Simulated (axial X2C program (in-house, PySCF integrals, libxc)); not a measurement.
AtC: relativistic diatomic calculation

System: AtC, single determinant with Ω = 1/2.
Method: LDA, two-component X2C with atomic mean-field Coulomb and Gaunt terms, At dyall-cv3z, C dyall-v3z (cores contracted) (axial X2C program (in-house, PySCF integrals, libxc)).

**Input**
```
{"zs": [85, 6], "q": 0, "bas": ["dyall-cv3z", "dyall-v3z"], "levels": ["PBE0", "HF", "LDA"], "cc": true, "r0": 2.22, "thr": -1.0, "nmax": 90, "npts": 10, "nst": 2, "ntry": 6}
```

The line is the task of a batch: nuclear charges, charge, bases, the levels to run, a first guess of the distance and further settings. This report covers LDA with spin-orbit coupling. The log is that of the reference distance 2.141 Å.

Hardware: 1 thread of AMD EPYC (Zen 5), 24 GiB of memory available, shared host.

Launched within a batch (the task file carries these settings):
```bash
python <driver script> task.json out
```

**Log**
```
two-component X2C + atomic mean field  LDA
basis functions 190  fitting functions 1075  grid points 5077
iter        total energy     max residual
   1     -22909.195367349     3.00e+00
   2     -22909.214376922     3.09e-02
   3     -22909.214911904     2.46e-01
   4     -22909.215461167     2.25e-02
   5     -22909.215541297     4.66e-02
   6     -22909.215570532     1.91e-03
   7     -22909.215571239     3.96e-03
   8     -22909.215571975     2.90e-04
   9     -22909.215571984     3.25e-04
  10     -22909.215572008     4.04e-05
  11     -22909.215572008     1.52e-06
converged
one-electron -31505.02105796  Coulomb 8905.49467524  exact exchange 0.00000000  xc functional -412.77047066  nuclear repulsion 126.05342250  atomic mean-field constant -22.97214113
```

**The points of the curve**

| R (Å) | E (hartree) | dipole (D; origin at the first atom, positive when the second is positive) | highest filled (eV) | lowest empty (eV) |
| --- | --- | --- | --- | --- |
| 1.863 | −22909.188103 | −3.44 | −4.41 | −3.98 |
| 1.948 | −22909.204675 | −3.22 | −4.58 | −4.15 |
| 2.013 | −22909.211555 | −3.05 | −4.71 | −4.29 |
| 2.077 | −22909.214907 | −2.87 | −4.83 | −4.42 |
| 2.141 | −22909.215572 | −2.70 | −4.95 | −4.54 |
| 2.216 | −22909.213835 | −2.50 | −5.08 | −4.69 |
| 2.291 | −22909.210156 | −2.31 | −5.20 | −4.82 |
| 2.387 | −22909.203563 | −2.08 | −5.35 | −4.98 |
| 2.505 | −22909.193894 | −1.84 | −5.50 | −5.15 |
| 2.676 | −22909.178846 | −1.56 | −5.67 | −5.36 |

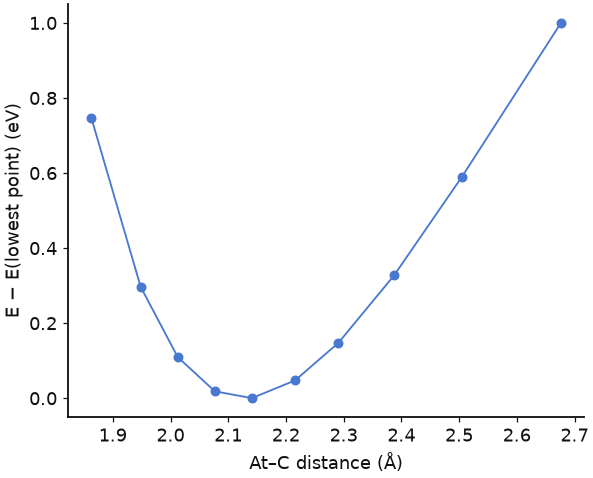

Energy at 10 bond lengths, for one set of occupations held fixed; the line joins the points. A polynomial of degree 6 through 9 points gives rₑ = 2.127 Å, ωₑ = 580.9 cm⁻¹, ωₑxₑ = 3.1 cm⁻¹ and Bₑ = 0.3282 cm⁻¹. The minimum lies 3.30 eV below At + C, each computed as one determinant at the same level.

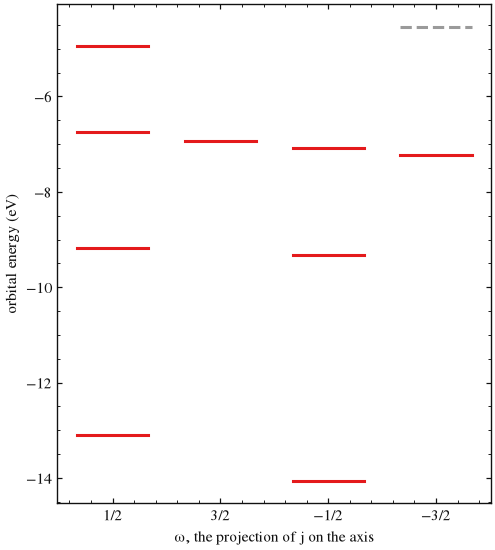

Orbital energies near the frontier at 2.14 Å, filled (solid) and empty (dashed). The highest filled spinor (1/2; 79 % C p, 14 % At p) lies at −4.95 eV, the lowest empty one (−3/2; 62 % C p, 32 % At p) at −4.54 eV.

**Key numbers**

| quantity | value |
| --- | --- |
| outcome | converged |
| bond length rₑ | 2.127 Å |
| ωₑ | 580.9 cm⁻¹ |
| energy at the minimum | −22909.21562 hartree |
| depth below the fragments | 3.30 eV |
| wall time | 2 s |
| peak memory | 0.72 GiB |
